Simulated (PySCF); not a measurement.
**SiHF3 (SMILES F[SiH](F)F): levels of theory compared**

Wanted: a comparison of 6 runs (HF/STO-3G, HF/3-21G, B3LYP/6-31G*, CAM-B3LYP/def2-SVPD, PBE/def2-SVPD, PBE0/def2-SVPD) of SiHF3. The job is set up through a Python script.

The calculation is run with PySCF 2.14.0.

2 further runs of the same task are left out: 2 set aside as unsound or not needed.

### 1 Starting point

SiHF3: 5 atoms, total charge 0, spin state singlet. SMILES: `F[SiH](F)F`. The coordinates come from a PBE0-D4/def2-TZVP relaxation.

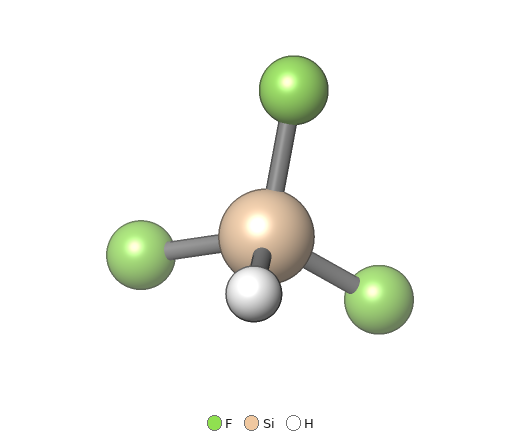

The structure, seen from a chosen angle (fluorine green, silicon light orange, hydrogen white).

### 2 A single-point energy at HF/STO-3G (run 1)

The input, job.py:

```python
from pyscf import gto

mol = gto.M(
    atom='''
F   -0.447100  -0.082200   1.491300
Si   0.040700   0.001700  -0.001800
F   -0.597100   1.281400  -0.657200
F   -0.495900  -1.263300  -0.767200
H    1.499400   0.062400  -0.065100
''',
    basis='sto-3g',
    charge=0,
    max_memory=1860,
    verbose=3,
)

mf = mol.RHF()
mf.conv_tol = 1e-10
mf.kernel()
if not mf.converged:
    mf = mf.newton().run(mf.mo_coeff, mf.mo_occ)

energy = mf.e_tot
print(f'total energy: {energy:.8f} hartree')
```

Command:

```console
$ OMP_NUM_THREADS=1 python job.py
```

The log of the run:

```text
converged SCF energy = -580.356378835533
total energy: -580.35637884 hartree
```

It took 0.91 s on 1 thread of Arm Neoverse V1, shared host; peak memory 0.11 GiB.

### 3 The energy at HF/3-21G (run 2)

The input, input.py:

```python
from pyscf import gto, scf

mol = gto.Mole()
mol.atom = '''
F       -0.447100      -0.082200       1.491300
Si       0.040700       0.001700      -0.001800
F       -0.597100       1.281400      -0.657200
F       -0.495900      -1.263300      -0.767200
H        1.499400       0.062400      -0.065100
'''
mol.verbose = 3
mol.max_memory = 1860
mol.spin = 0
mol.basis = '3-21g'
mol.build()

calc0 = scf.RHF(mol)
calc0.conv_tol = 1e-10
calc0.kernel()
if not calc0.converged:
    calc0 = calc0.newton().run(calc0.mo_coeff, calc0.mo_occ)

e_final = calc0.e_tot
print('E = %.10f Eh' % e_final)
```

Command:

```console
$ OMP_NUM_THREADS=1 python input.py
```

The log of the run:

```text
converged SCF energy = -584.873289782223
E = -584.8732897822 Eh
```

Run time: 0.77 s. Hardware: 1 thread of Arm Neoverse V1, shared host; peak memory 0.097 GiB.

### 4 A single-point energy at B3LYP/6-31G(d) (spherical functions) (run 3)

The input, run.py:

```python
from pyscf import gto, dft

mol = gto.Mole()
mol.atom = '''
F     -0.844897    -0.155335     2.818149
Si     0.076912     0.003213    -0.003402
F     -1.128355     2.421495    -1.241928
F     -0.937115    -2.387291    -1.449798
H      2.833455     0.117919    -0.123021
'''
mol.max_memory = 1860
mol.unit = 'bohr'
mol.verbose = 3
mol.basis = '6-31g*'
mol.spin = 0
mol.build()

ks = dft.RKS(mol)
ks.xc = 'b3lyp'
ks.conv_tol = 1e-10
ks.grids.level = 5
ks.kernel()
if not ks.converged:
    ks = ks.newton().run(ks.mo_coeff, ks.mo_occ)

energy = ks.e_tot
print('Final energy', energy)
```

Command:

```console
$ OMP_NUM_THREADS=1 python run.py
```

The log of the run:

```text
converged SCF energy = -589.795355579175
Final energy -589.7953555791751
```

Wall time 9 s (1 thread of Arm Neoverse V1, shared host); peak memory 0.32 GiB.

Runs 4 to 5 aren't shown in full; the table further down has their settings and results.

### 5 The energy at PBE0/def2-SVPD (run 6)

The input, geometry.xyz:

```xyz
5

F     -0.447100    -0.082200     1.491300
Si     0.040700     0.001700    -0.001800
F     -0.597100     1.281400    -0.657200
F     -0.495900    -1.263300    -0.767200
H      1.499400     0.062400    -0.065100
```

The input, job.py:

```python
# F[SiH](F)F
from pyscf import gto, dft

mol = gto.M(
    atom='geometry.xyz',
    verbose=3,
    max_memory=1860,
    charge=0,
    basis='def2-svpd',
    spin=0,
)

calc0 = dft.RKS(mol)
calc0.xc = 'pbe0'
calc0.conv_tol = 1e-10
calc0.grids.level = 5
calc0.kernel()
if not calc0.converged:
    calc0 = calc0.newton().run(calc0.mo_coeff, calc0.mo_occ)

etot = calc0.e_tot
print('Final energy', etot)
```

Command:

```console
$ OMP_NUM_THREADS=1 python job.py
```

The log of the run:

```text
converged SCF energy = -589.092758655413
Final energy -589.092758655413
```

Run time: 43 s. Hardware: 1 thread of Arm Neoverse V1, shared host; peak memory 0.5 GiB.

### 6 Overview of the runs

| run | level | integration grid | energy (Eh) | dipole moment (D) | HOMO energy (eV) | LUMO energy (eV) | wall time |
| --- | --- | --- | --- | --- | --- | --- | --- |
| 1 | HF/STO-3G | – | -580.356379 | 1.08 | -10.89 | 12.69 | 0.91 s |
| 2 | HF/3-21G | – | -584.873290 | 1.96 | -15.29 | 5.74 | 0.77 s |
| 3 | B3LYP/6-31G* (spherical functions) | 5 | -589.795356 | 1.26 | -10.71 | 1.46 | 9 s |
| 4 | CAM-B3LYP/def2-SVPD | 5 | -589.446674 | 1.48 | -12.85 | 1.14 | 22 s |
| 5 | PBE/def2-SVPD | 5 | -589.065851 | 1.33 | -9.67 | -0.21 | 31 s |
| 6 | PBE0/def2-SVPD | 5 | -589.092759 | 1.43 | -11.33 | 0.58 | 43 s |

### 7 Outcome

| quantity | value |
| --- | --- |
| run 6: total energy | -589.09276 Eh |
| run 6: dipole moment | 1.43 D |
| run 6: HOMO energy | -11.33 eV |
| run 6: LUMO energy | 0.58 eV |
| run 6: HOMO–LUMO gap | 11.91 eV |

What this shows: The dipole moment (its size) runs from 1.08 D (HF/STO-3G) to 1.96 D (HF/3-21G). The HOMO–LUMO gap runs from 9.47 eV (PBE/def2-SVPD) to 23.58 eV (HF/STO-3G). The two ends differ in method and basis. Totals of different functionals can't be ranked against each other. In run 1 the basis is minimal, so the values are rough. All runs together took 1.8 min, the longest 43 s.
